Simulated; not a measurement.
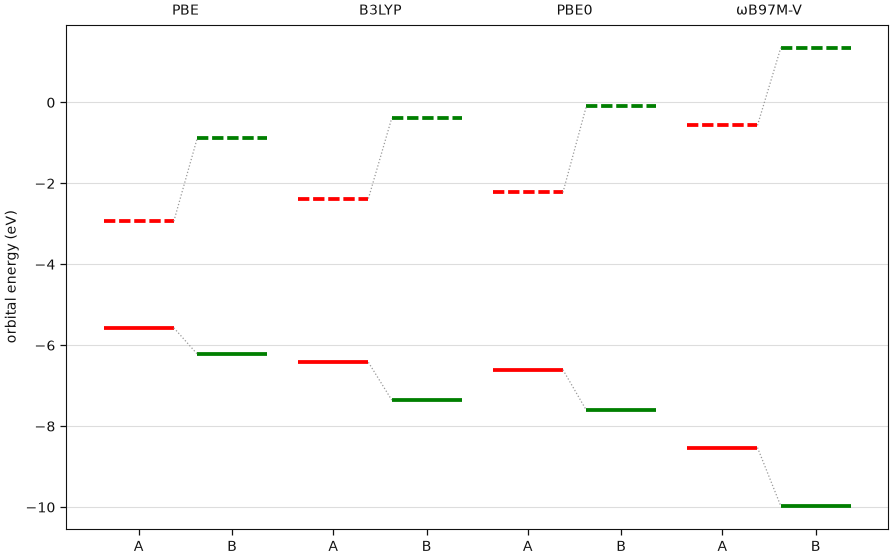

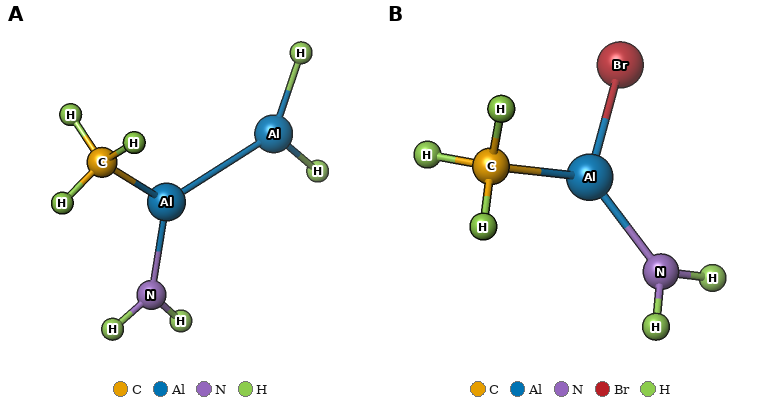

One change: A, CH₇Al₂N (SMILES [CH3][Al]([NH2])[AlH2]), becomes B, CH₅AlBrN (SMILES [CH3][Al]([NH2])[Br]). AlH₂ on Al is replaced by Br. HOMO (solid) and LUMO (dashed) computed in def2-TZVPP at PBE0-D4/def2-TZVP geometries, both minima by their frequencies, gas phase. Empty levels above zero depend strongly on the basis.

> What does the change do to HOMO and LUMO?

PBE: the HOMO falls by 0.65 eV, the LUMO rises by 2.05 eV, and the separation goes from 2.64 to 5.33 eV. B3LYP: the HOMO falls by 0.93 eV, the LUMO rises by 1.99 eV, and the separation goes from 4.05 to 6.97 eV. PBE0: the HOMO falls by 1.00 eV, the LUMO rises by 2.13 eV, and the separation goes from 4.38 to 7.51 eV. ωB97M-V: the HOMO falls by 1.45 eV, the LUMO rises by 1.92 eV, and the separation goes from 7.96 to 11.33 eV.

> Do the functionals agree on the effect?

They agree on the direction for both levels; the HOMO shift lies between −1.45 and −0.65 eV and the LUMO shift between 1.92 and 2.13 eV, while the separations themselves differ by up to 6.0 eV between functionals.
